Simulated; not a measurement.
Atomic hassium (Hs) in the configuration [Rn] 5f14 6d6 7s2 (high spin). It is put inside a hard spherical wall of varying radius. All numbers are computed, not measured: scalar-relativistic Kohn-Sham, r2SCAN, spin-polarised, spherical densities, finite nucleus (the in-house radial solver). Wanted, and plotted below: the outer orbital energies (spin up).

The levels rise as the wall closes in: 6d↑ goes from −6.41 eV at 20 bohr to 31.0 eV at 2.5 bohr and passes zero between 5 and 3.5 bohr. On compression 6d↑ drops below 7s↑ between 5 and 3.5 bohr; the level of higher l rises less. The fastest to rise is 7s↑ (by 59.3 eV), the slowest 6p↑ (by 31.1 eV): the wall presses hardest on the most extended orbitals.

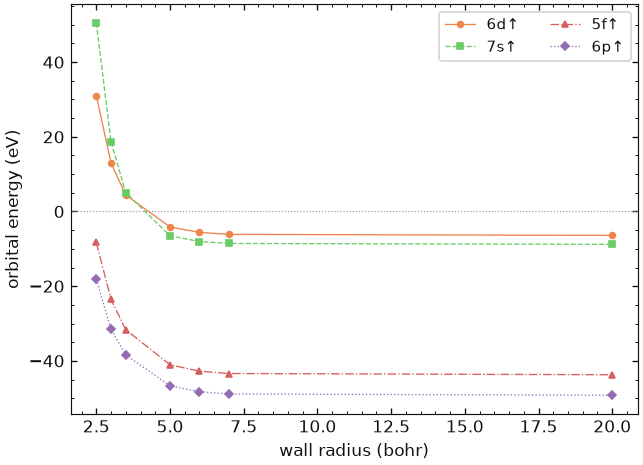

Cost: 7 timed runs behind this took 0.31 to 0.35 s of wall time each (median 0.33 s), on one thread (processor not recorded).
